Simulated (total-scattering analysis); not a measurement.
# Liquid Se: neighbours and angles

Liquid Se at 600 K, in a periodic box of 64 atoms; ab initio molecular dynamics, DFT, PBE, plane waves, PAW, Langevin thermostat, no spin, fixed volume, run in the unnamed code. The density is 3.90 g/cm³, the mean pressure 1.2 GPa. All curves are averages over 3.4 ps. Such a short run of a small cell gives bond lengths well, but not slow rearrangements or the number of rare bonds. How it was made: a classical melt of Si with the elements renamed and the cell rescaled, then run at 980 K with the same functional and set to 600 K at once.

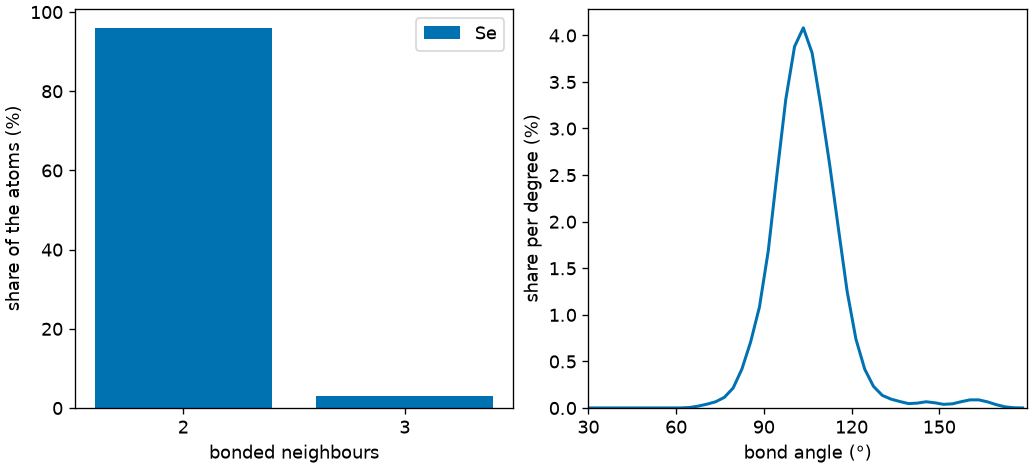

Two atoms count as bonded up to 2.81 Å for Se–Se, the first minimum of their pair function. 96 % of the Se atoms have two neighbours (2.02 on average). The angle between two bonds at an atom is most often about 103°.

Values given without a source come from calculations.

The run (unnamed code, dynamics of 1518 steps, PBE, Se, 64 atoms, k-mesh 1×1×1, cutoff 420 eV) took 12 min on 1 × NVIDIA GB200 (shared by up to 2 runs) with 16 threads of Arm Neoverse V2, shared host.
